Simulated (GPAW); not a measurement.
# Where the electrons go in AlCo₃C

AlCo₃C (space group Pm3̄m, No. 221); a = 3.731 Å. The map shows the electron density less that of free, spherical, neutral atoms set at the same places, in a plane through a Co atom and its nearest C neighbour. It comes from a PBE density from GPAW (a 550 eV cutoff and 6 × 6 × 6 k-points). The cell and the atoms were relaxed with PBE first. The run is spin-polarised and started ferromagnetic. Red marks more electrons than in the free atoms, blue fewer; grey discs hide the 0.65 Å about each nucleus in or near the plane.

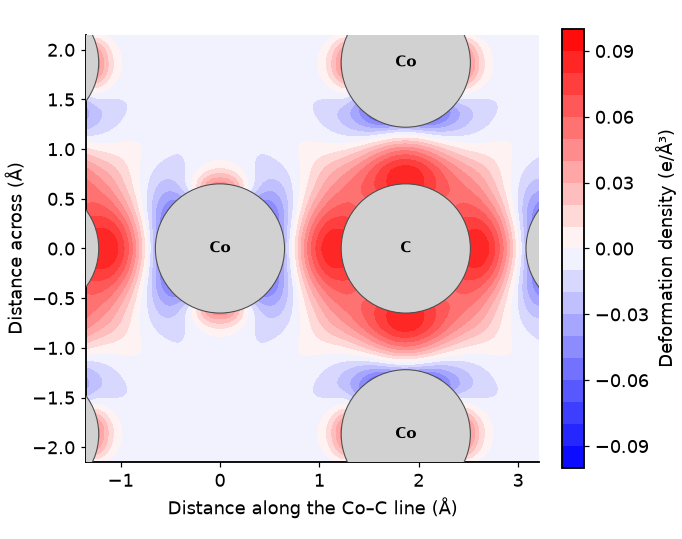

Co and C are 1.87 Å apart. Along the line between them the deformation density peaks 0.72 Å from C, at 0.098 e/Å³; halfway it is 0.071 e/Å³. Summed over the region nearest to each atom, the charges are C −0.28 e, Co −0.01 e and Al +0.30 e (positive: electrons lost). Charges counted in this way are much smaller than oxidation numbers. The run says nothing on whether this crystal structure is the stable one.

Values given without a source come from calculations.

Cost of the run (GPAW, SCF and density, PBE, spin-polarised, AlCo3C, 5 atoms, k-mesh 6×6×6, cutoff 550 eV): 18 s of wall time on 4 MPI ranks of Arm Neoverse V2, shared host.
